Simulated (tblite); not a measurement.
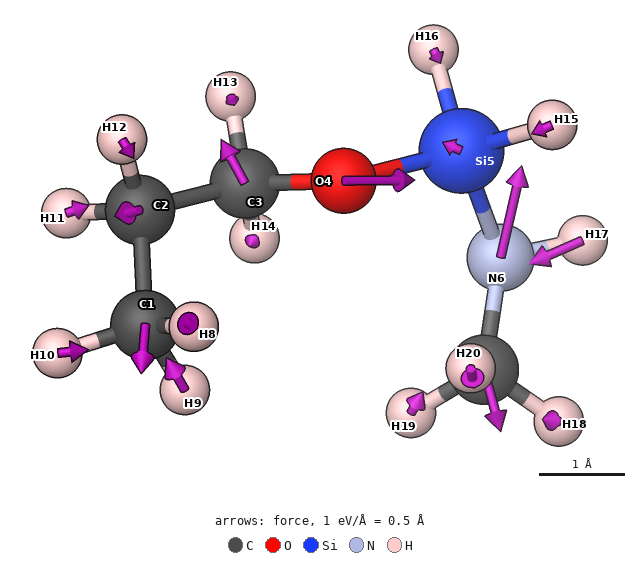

Starting geometry of C4H13NOSi with the computed forces as purple arrows. Style: ball-and-stick. Shown at a tilt.

All numbers below come from tblite 0.8.0, GFN2-xTB geometry optimisation, gas phase. 

Is this structure relaxed? If not, where do the atoms go?

It isn't relaxed: the largest force vector, on the N atom, is 2.30 eV/Å. The final displacements have little in common with the starting forces (cosine between the two patterns 0.24). The atom that moves furthest after the best rigid fit is an H atom (0.90 Å). By element the largest moves are H 0.90 Å, O 0.33 Å, C 0.22 Å, N 0.19 Å, Si 0.10 Å. Among the contacts that change: O–Si 1.694 → 1.618 Å, N–Si 1.781 → 1.725 Å, H–N 1.047 → 1.009 Å, C–H 1.122 → 1.088 Å. Bond angles that change, for instance: C–O–Si 113.7° → 129.2°, Si–N–C 113.2° → 123.5°, O–Si–H 107.1° → 97.1°. Groups turn about C–N by about 60°, C–C by about 20°. The energy falls by 74.5 kJ/mol in 98 geometry steps.

Run time: the GFN2-xTB geometry optimisation behind this (20 atoms in its input) took 1.2 s (wall time) on one thread of Arm Neoverse N1, with a peak memory of 0.18 GiB. The host was shared with other jobs.
